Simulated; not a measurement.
# As (R-3m, 2 atoms in the cell) under biaxial strain in the (0001) plane, that of a and b, part 2 of 3

Wanted: the shifts of the zone-centre modes of As (R-3m, 2 atoms in the cell) with strain.

DFT LDA, scalar-relativistic, plane waves, PAW; PAW set soft_1.

So far: The structure; Relaxation.

The database entry behind the starting cell differs from later determinations by our own check (old inner coordinate), so it need not match the best structure at ambient conditions.

## Step 3: Tight relaxation

Phonons need small forces and stress, so the relaxation is finished with tight tolerances on 15×15×15 k points.

input.yaml

```yaml
crystal:
  lattice:
    - [1.8799234706, 1.0853743218, 3.3291350658]
    - [-1.8799234706, 1.0853743218, 3.3291350658]
    - [0.0, -2.1707486436, 3.3291350658]
  atoms:
    - { symbol: As, position: [0.7694852619, 0.7694852619, 0.7694852619] }
    - { symbol: As, position: [0.2305147381, 0.2305147381, 0.2305147381] }
kpoints:
  mp_grid: { grid: [15, 15, 15] }
hamiltonian:
  xc: lda
  pseudopotentials: { kind: paw, paw: { folder: soft_1 }, xc_functional: pbe }
scf:
  occupations: { method: methfessel_paxton, width: 0.2 }
output:
  forces: true
  stress: true
  eigenvalues: true
  write_density: true
  write_potential: true
  elf: true
  volumetric_format: npy
relax:
  adjacent_minimum: "off"
  f_tol: 0.001
  max_steps: 60
  cell: { stress_tol: 0.01 }
```

Command:

```sh
$ dft run input.yaml --threads 4 --pin off --max-ram 10240MiB --backend cpu --events-out ev --progress --plain --runs-dir out
```

Numbers of over 12 decimals in the logs are rounded to 6 here.

The program printed:

```text
[...]
Crystal: 2 atoms, lattice volume = 40.757 Å³
Basis set: ecut = 420 eV, 773 PW (Γ)
Bands: 19, of which v1, the nominal top of the filled ones, is band 15 counted from 1 (14 counted from 0)
Symmetry: 12 space group operations
[...]
k-points: 344 of 3375
[...]
k-point 343: bands = [... 11 lower, 0.2184, 8.0745, 8.7815, 10.3529, 11.0795, 11.2939, 12.9537, 19.0094]
--- Relaxed structure (3 steps of the walk, 3 accepted, 1 SCFs on fresh bases) ---
[...]
cell:  # Å, volume = 40.7465 Å³
    - [1.880160, 1.085511, 3.327437]
    - [-1.880160, 1.085511, 3.327437]
    - [0, -2.171022, 3.327437]
  atoms:
    - { symbol: As, position: [0.769437, 0.769437, 0.769437] }
    - { symbol: As, position: [0.230563, 0.230563, 0.230563] }
[key lines of the parts left out:]
SCF converged after 5 iterations
Free energy (F): -9547.350687 eV
Fermi energy:    10.722905 eV
P = ⅓ Tr σ = -0.0043 GPa (-0.043 kbar)
```

It took 16 s on 4 threads of Arm Neoverse V1, shared host; peak memory 0.52 GiB.

Little changed from the start: no atom moved by 0.005 Å and no cell edge by 0.1 %.

This step gave:

| Quantity | Value |
| --- | --- |
| pressure | -0.004281 GPa |
| volume per atom | 20.37 Å³ |

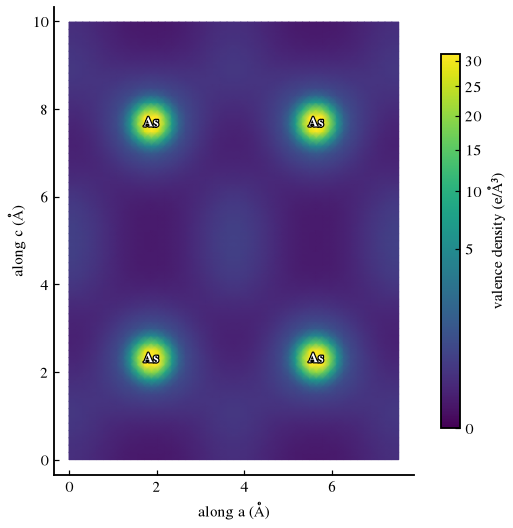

Valence density in the ac plane of the conventional cell at fractional y = 0.000, with atoms of As within 0.2 Å of it. It is the smooth field of the valence electrons, not physical close to the nuclei. The map starts off the cell's origin, so that atoms lie inside it. The colour scale is stretched toward low values.

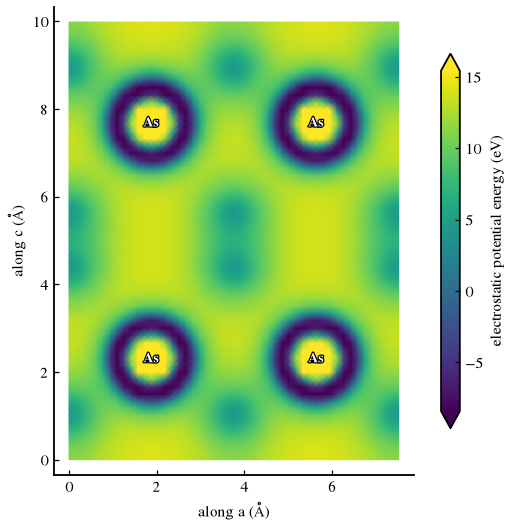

Electrostatic potential energy in the ac plane of the conventional cell at fractional y = 0.000, with atoms of As within 0.2 Å of it. With pseudopotentials it is smooth inside the atoms' cores, unlike the true potential. The map starts off the cell's origin, so that atoms lie inside it.

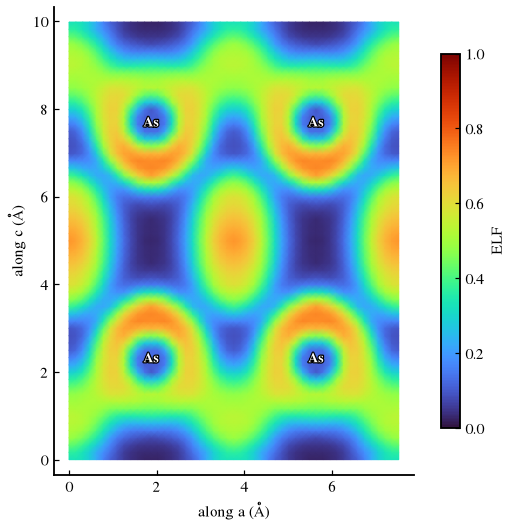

ELF in the ac plane of the conventional cell at fractional y = 0.000, with atoms of As within 0.2 Å of it. It is the smooth field of the valence electrons, not physical close to the nuclei. The map starts off the cell's origin, so that atoms lie inside it.

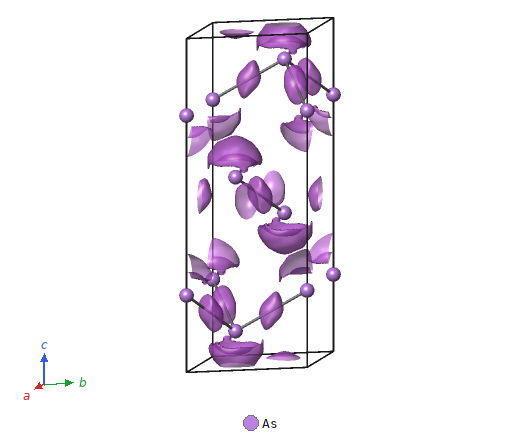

Surface of ELF = 0.66. Bonds to atoms that aren't drawn are left out.

The largest force component left is 0.021 meV/Å and the pressure is -0.004 GPa, within the tolerances set. The cell now holds 20.37 Å³/atom.

## Step 4: Modes at rest

The force constants come from the linear response of the density to a displacement.

The modes at rest are the reference of the series.

input.yaml, the sections that differ from step 3:

```yaml
crystal:
  lattice:
    - [1.880160098, 1.0855109387, 3.3274367041]
    - [-1.880160098, 1.0855109387, 3.3274367041]
    - [0.0, -2.1710218775, 3.3274367041]
  atoms:
    - { symbol: As, position: [0.7694367433, 0.7694367433, 0.7694367433] }
    - { symbol: As, position: [0.2305632567, 0.2305632567, 0.2305632567] }
output:
  eigenvalues: true
phonons:
  method: dfpt
# kpoints, hamiltonian, scf: as in step 3
# relax: removed
```

The program printed:

```text
[...]
Crystal: 2 atoms, lattice volume = 40.746 Å³
Basis set: ecut = 420 eV, 773 PW (Γ), exchange–correlation on 54×54×54 points (8 copies of the dense FFT grid, shifted against one another)
Bands: 19, of which v1, the nominal top of the filled ones, is band 15 counted from 1 (14 counted from 0)
Symmetry: 12 space group operations
k-points: 904 of 3375 (irreducible under 2 space group operations, time reversal used)
[...]
SCF iter   1: F=—  HF=-9547.385355 eV  |F-HF|=—  |Δ(HF+E_count)|=         —  Δρ=2.29e-2  dr2=1.48e-1  ethr=3.10e-3  ⟨swp⟩=5.0  Hψ=77811  notcnv=0
[...]
SCF iter  11: F=-9547.350688 eV  HF=-9547.350688 eV  |F-HF|=3.64e-12  |Δ(HF+E_count)|=  3.64e-12  S|Δr|=    0.00e0  Δρ=6.40e-8  dr2=2.47e-12  ethr=1.00e-12  ⟨swp⟩=5.0  Hψ=67128  notcnv=0
SCF 1 converged in 11 iterations: F = -9547.350688 eV  dr2 = 2.47e-12
[...]
DFPT response loops at Γ: preconditioner auto → Kerker (q_TF=auto, 2.593 Å⁻¹) (partly filled bands, converged f_vac=0.001); β = 1.00, the filter's whole step (`scf.mixing.beta` (0.50) is not read by the response loops under this deck's `scf.mixing.preconditioner`; to damp them name `kerker` or `kerker_dos`, under which they read `scf.mixing.beta`, and type it under 1.00, their step now; both keys bind the ground state too); Broyden in place of MSR1
SCF converged after 11 iterations
[...]
Free energy (F): -9547.350688 eV
[...]
Internal energy: -9547.352007 eV  (E = F + TS)
E sigma→0 (E₀):  -9547.351017 eV
Entropy (-TS):   0.001319 eV (0.660 meV/atom)
Fermi energy:    10.722905 eV
[...]
--- Band table (eV; the first three rows and the last of 904) ---
  k-point 0: bands = [... 11 lower, 5.1676, 8.3268, 8.6072, 8.6072, 12.8864, 13.8981, 13.8981, 17.2345]
  k-point 1: bands = [... 11 lower, 4.8921, 8.3502, 8.5779, 8.6721, 12.9355, 13.7497, 13.7923, 16.8817]
  k-point 2: bands = [... 11 lower, 4.1922, 8.3171, 8.5005, 8.8977, 12.9051, 13.3974, 13.4720, 16.4173]
  k-point 903: bands = [... 11 lower, 0.2184, 8.0745, 8.7815, 10.3529, 11.0795, 11.2938, 12.9537, 19.0094]
--- Phonons (Γ-DFPT): 2 representative perturbations + reference, on 904 of 3375 k-points (Σ response iterations 6) ---
  k mesh reduced under 2 symmetry operations, with k and −k counted as one. Each operation leaves every solved perturbation unchanged. A smaller set is not used because it would not reduce the number of displacements times k-points to solve
  ASR residual: 9.764e-6 → 0.000e0 eV/Å²; symmetrization residual: 9.337e-6 eV/Å²
  ASR residual per site (eV/Å²): 9.76e-6 9.76e-6
  Γ frequencies (cm⁻¹): 0.00 0.00 0.00 163.01 163.01 236.32
  non-analytic LO–TO correction: not included (Born effective charges unavailable; polar crystals: no LO–TO splitting at Γ)
```

Elapsed: 60 s, on 4 threads; peak memory 2.2 GiB; 3.8 min of CPU time.

Numbers from this step:

- sum-rule residual before enforcement: 9.76e-6 eV/Å²
- point group: -3m
- highest optical mode at the zone centre (no LO-TO term): 236.3 cm⁻¹
- lowest optical zone-centre mode: 163.0 cm⁻¹

Patterns of degenerate modes are one choice out of their space. Modes at Γ:

```
mode  frequency (cm⁻¹)  symmetry
   1               0.0  acoustic
   2               0.0  acoustic
   3               0.0  acoustic
   4             163.0        Eg
   5             163.0        Eg
   6             236.3       A1g
```

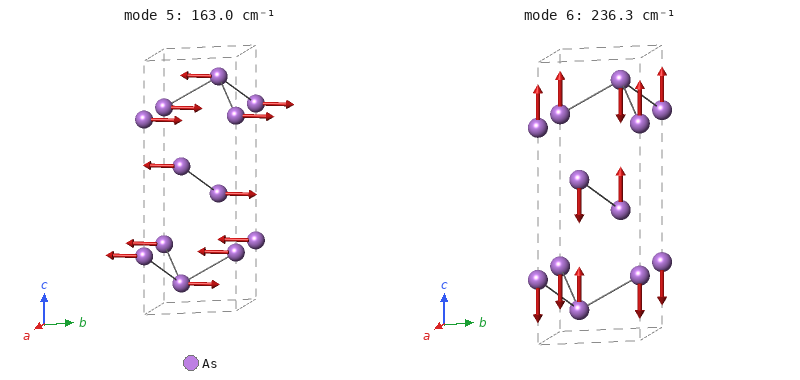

Displacement patterns of modes 5 and 6 at Γ; arrows are exaggerated. Bonds to atoms that aren't drawn are left out. Some periodic images of atoms are drawn too.

Before it was imposed, the acoustic sum rule was missed by 9.8e-6 eV/Å². Small misses are needed for a sound result but don't prove that mesh and cutoff are converged. The lowest optical mode is real, 163 cm⁻¹.

## Step 5: Relaxation of a member: biaxial strain of +4 % in the (0001) plane, that of a and b

The cell takes a biaxial strain of +4 % in the (0001) plane, that of a and b. The strained lengths are held, while the rest of the cell and the atoms relax.

input.yaml, the sections that differ from step 4:

```yaml
crystal:
  lattice:
    - [1.955366502, 1.1289313763, 3.2401827419]
    - [-1.955366502, 1.1289313763, 3.2401827419]
    - [0.0, -2.2578627526, 3.2401827419]
  atoms:
    - { symbol: As, position: [0.7696141833, 0.7696141833, 0.7696141833] }
    - { symbol: As, position: [0.2303858167, 0.2303858167, 0.2303858167] }
  conventional_axes: [[1, -1, 0], [0, 1, -1], [1, 1, 1]]
output:
  forces: true
  stress: true
  eigenvalues: true
relax:
  adjacent_minimum: "off"
  f_tol: 0.001
  max_steps: 60
  cell: { stress_tol: 0.01, fix: [a, b, gamma] }
# kpoints, hamiltonian, scf: as in step 4
# phonons: removed
```

The program printed:

```text
[...]
Crystal: 2 atoms, lattice volume = 42.916 Å³
Basis set: ecut = 420 eV, 869 PW (Γ)
Bands: 19, of which v1, the nominal top of the filled ones, is band 15 counted from 1 (14 counted from 0)
Symmetry: 12 space group operations
[...]
k-points: 344 of 3375
[...]
k-point 343: bands = [... 11 lower, -0.1501, 7.1353, 7.8710, 9.1382, 9.8762, 10.2210, 11.7052, 18.4882]
--- Relaxed structure (4 steps of the walk, 4 accepted, 1 SCFs on fresh bases) ---
[...]
cell:  # Å, volume = 42.5596 Å³
    - [1.955367, 1.128931, 3.213297]
    - [-1.955367, 1.128931, 3.213297]
    - [0, -2.257863, 3.213297]
  atoms:
    - { symbol: As, position: [0.769737, 0.769737, 0.769737] }
    - { symbol: As, position: [0.230263, 0.230263, 0.230263] }
[key lines of the parts left out:]
SCF converged after 6 iterations
Free energy (F): -9547.283667 eV
Fermi energy:    9.718993 eV
P = ⅓ Tr σ = -4.1959 GPa (-41.959 kbar)
```

Wall time 19 s (4 threads); peak memory 0.53 GiB.

Relaxation path:

```
step  energy less that of the first step (eV)  largest force component (eV/Å)  pressure (GPa)  volume (Å³)
   1                                   0.0000                          0.0677           -4.69        42.92
   2                                  -0.0010                          0.0389           -4.03        42.50
   3                                  -0.0011                          0.0033           -4.20        42.57
   4                                  -0.0011                          0.0004           -4.20        42.56
  5*                                  -0.0010                          0.0004           -4.20        42.56
```

Relaxation steps marked * repeat the geometry before them on a plane-wave basis chosen anew for their cell, so energy and pressure can jump there.

Forces are held to the 12 operations that the run works with; a distortion that breaks them can't arise in this run.

```
conventional cell, symmetrised  before  after  change
                         a (Å)   3.911  3.911  +0.0 %
                         b (Å)   3.911  3.911  +0.0 %
                         c (Å)   9.721  9.640  -0.8 %
              volume (Å³/atom)   21.46  21.28  -0.8 %
```

Final coordinates:

```xyz
2
Lattice="1.9554 1.1289 3.2133 -1.9554 1.1289 3.2133 0.0000 -2.2579 3.2133" Properties=species:S:1:pos:R:3 pbc="T T T"
As    0.0000    0.0000    7.4202
As    0.0000    0.0000    2.2197
```

This step gave:

* pressure: -4.196 GPa
* volume per atom: 21.28 Å³

The largest force component left is 0.43 meV/Å.

## Step 6: Modes of this member: biaxial strain of +4 % in the (0001) plane, that of a and b

The zone-centre modes follow for biaxial strain of +4 % in the (0001) plane, that of a and b.

input.yaml, the sections that differ from step 5:

```yaml
crystal:
  lattice:
    - [1.955366502, 1.1289313763, 3.2132969022]
    - [-1.955366502, 1.1289313763, 3.2132969022]
    - [0.0, -2.2578627526, 3.2132969022]
  atoms:
    - { symbol: As, position: [0.7697373675, 0.7697373675, 0.7697373675] }
    - { symbol: As, position: [0.2302626325, 0.2302626325, 0.2302626325] }
output:
  eigenvalues: true
phonons:
  method: dfpt
# kpoints, hamiltonian, scf: as in step 5
# relax: removed
```

The program printed:

```text
[...]
Crystal: 2 atoms, lattice volume = 42.560 Å³
Basis set: ecut = 420 eV, 869 PW (Γ), exchange–correlation on 54×54×54 points (8 copies of the dense FFT grid, shifted against one another)
Bands: 19, of which v1, the nominal top of the filled ones, is band 15 counted from 1 (14 counted from 0)
Symmetry: 12 space group operations
k-points: 904 of 3375 (irreducible under 2 space group operations, time reversal used)
[...]
SCF iter   1: F=—  HF=-9547.310406 eV  |F-HF|=—  |Δ(HF+E_count)|=         —  Δρ=2.07e-2  dr2=1.24e-1  ethr=3.10e-3  ⟨swp⟩=5.0  Hψ=78039  notcnv=0
[...]
SCF iter  11: F=-9547.283668 eV  HF=-9547.283668 eV  |F-HF|=1.82e-12  |Δ(HF+E_count)|=  5.46e-12  S|Δr|=    0.00e0  Δρ=1.04e-7  dr2=5.48e-12  ethr=1.00e-12  ⟨swp⟩=5.2  Hψ=72584  notcnv=0
SCF 1 converged in 11 iterations: F = -9547.283668 eV  dr2 = 5.48e-12
[...]
SCF converged after 11 iterations
[...]
Free energy (F): -9547.283668 eV
[...]
Internal energy: -9547.284667 eV  (E = F + TS)
E sigma→0 (E₀):  -9547.283917 eV
Entropy (-TS):   0.001000 eV (0.500 meV/atom)
Fermi energy:    9.718992 eV
[...]
--- Band table (eV; the first three rows and the last of 904) ---
  k-point 0: bands = [... 11 lower, 4.2439, 7.6941, 7.6941, 8.3510, 12.2022, 13.1516, 13.1516, 16.1973]
  k-point 1: bands = [... 11 lower, 3.9750, 7.6807, 7.8106, 8.3622, 12.1687, 13.0288, 13.0424, 15.9986]
  k-point 2: bands = [... 11 lower, 3.3011, 7.6464, 8.0073, 8.4344, 12.0137, 12.7151, 12.7154, 15.6878]
  k-point 903: bands = [... 11 lower, -0.1501, 7.1353, 7.8710, 9.1382, 9.8762, 10.2210, 11.7052, 18.4882]
[...]
ASR residual: 2.108e-5 → 0.000e0 eV/Å²; symmetrization residual: 2.204e-6 eV/Å²
  ASR residual per site (eV/Å²): 2.11e-5 2.11e-5
  Γ frequencies (cm⁻¹): 0.00 0.00 0.00 112.40 112.40 207.52
[...]
```

Run time: 60 s. Hardware: 4 threads; peak memory 2.2 GiB.

Numbers from this step:

```yaml
sum_rule_residual_before_enforcement: 2.11e-5 eV/Å²
highest_optical_mode_at_the_zone_centre_no_lo_to_term: 207.5 cm⁻¹
lowest_optical_zone_centre_mode: 112.4 cm⁻¹
```

Patterns of degenerate modes are one choice out of their space. Modes at Γ:

```
mode  frequency (cm⁻¹)  symmetry
   1               0.0  acoustic
   2               0.0  acoustic
   3               0.0  acoustic
   4             112.4        Eg
   5             112.4        Eg
   6             207.5       A1g
```

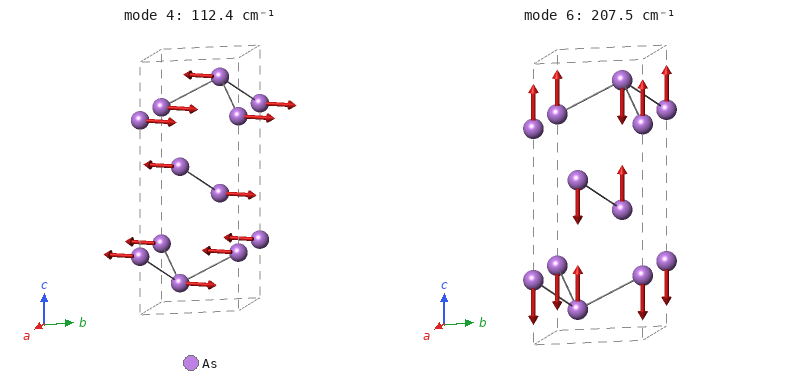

Displacement patterns of modes 4 and 6 at Γ; arrows are exaggerated. Bonds to atoms that aren't drawn are left out. Some periodic images of atoms are drawn too.

The lowest optical mode is real, 112 cm⁻¹, and the highest lies at 207.5 cm⁻¹.

For the highest optical mode at the zone centre (no LO-TO term), step 4 gave 236 cm⁻¹; this run, with strain 4 %, gives 208 cm⁻¹ (-12 %).

## Step 7: A member of the series: biaxial strain of -4 % in the (0001) plane, that of a and b

The cell takes a biaxial strain of -4 % in the (0001) plane, that of a and b. The strained lengths are held, while the rest of the cell and the atoms relax.

input.yaml, the sections that differ from step 6:

```yaml
crystal:
  lattice:
    - [1.8049536941, 1.0420905011, 3.474329365]
    - [-1.8049536941, 1.0420905011, 3.474329365]
    - [0.0, -2.0841810023, 3.474329365]
  atoms:
    - { symbol: As, position: [0.7696994218, 0.7696994218, 0.7696994218] }
    - { symbol: As, position: [0.2303005782, 0.2303005782, 0.2303005782] }
  conventional_axes: [[1, -1, 0], [0, 1, -1], [1, 1, 1]]
output:
  forces: true
  stress: true
  eigenvalues: true
relax:
  adjacent_minimum: "off"
  f_tol: 0.001
  max_steps: 60
  cell: { stress_tol: 0.01, fix: [a, b, gamma] }
# kpoints, hamiltonian, scf: as in step 6
# phonons: removed
```

The program printed:

```text
[...]
Crystal: 2 atoms, lattice volume = 39.210 Å³
Basis set: ecut = 420 eV, 749 PW (Γ)
Bands: 19, of which v1, the nominal top of the filled ones, is band 15 counted from 1 (14 counted from 0)
Symmetry: 12 space group operations
[...]
k-points: 344 of 3375
[...]
k-point 343: bands = [... 11 lower, 0.3002, 8.7805, 9.4653, 11.3445, 12.1230, 12.2190, 13.7635, 18.9027]
--- Relaxed structure (5 steps of the walk, 5 accepted, 2 SCFs on fresh bases) ---
[...]
cell:  # Å, volume = 40.1717 Å³
    - [1.804954, 1.042091, 3.559572]
    - [-1.804954, 1.042091, 3.559572]
    - [0, -2.084181, 3.559572]
  atoms:
    - { symbol: As, position: [0.770236, 0.770236, 0.770236] }
    - { symbol: As, position: [0.229764, 0.229764, 0.229764] }
[key lines of the parts left out:]
SCF converged after 7 iterations
Free energy (F): -9547.294584 eV
Fermi energy:    11.024168 eV
P = ⅓ Tr σ = 2.7976 GPa (27.976 kbar)
```

Elapsed: 27 s, on 4 threads; peak memory 0.52 GiB; 1.7 min of CPU time.

The steps of the relaxation:

```
step  energy less that of the first step (eV)  largest force component (eV/Å)  pressure (GPa)  volume (Å³)
   1                                   0.0000                          0.1463            4.65        39.21
   2                                  -0.0040                          0.0252            3.14        39.81
   3                                  -0.0043                          0.0122            2.84        40.09
   4                                  -0.0043                          0.0003            2.81        40.16
  5*                                  -0.0046                          0.0002            2.81        40.16
   6                                  -0.0046                          0.0000            2.80        40.17
  7*                                  -0.0046                          0.0000            2.80        40.17
```

Relaxation steps marked * repeat the geometry before them on a plane-wave basis chosen anew for their cell, so energy and pressure can jump there.

Forces are held to the 12 operations that the run works with; a distortion that breaks them can't arise in this run.

```
conventional cell, symmetrised  before   after  change
                         a (Å)   3.610   3.610  -0.0 %
                         b (Å)   3.610   3.610  -0.0 %
                         c (Å)  10.423  10.679  +2.5 %
              volume (Å³/atom)   19.60   20.09  +2.5 %
```

The relaxed structure:

```xyz
2
Lattice="1.8050 1.0421 3.5596 -1.8050 1.0421 3.5596 0.0000 -2.0842 3.5596" Properties=species:S:1:pos:R:3 pbc="T T T"
As    0.0000    0.0000    8.2251
As    0.0000    0.0000    2.4536
```

This step gave:

* pressure: 2.798 GPa
* volume per atom: 20.09 Å³

The largest force component left is 0.0013 meV/Å.

(Part 2 of 3 ends here.)

[Logs are printed without paths, hosts, clocks, repeated set-up lines and the standing remarks that a program may print on its own settings, such as how far it seeks lower states.]

[Hosts, paths, dates, database ids (printed as entryN), source tags and the programs' standing remarks are cut or masked in the printed files.]
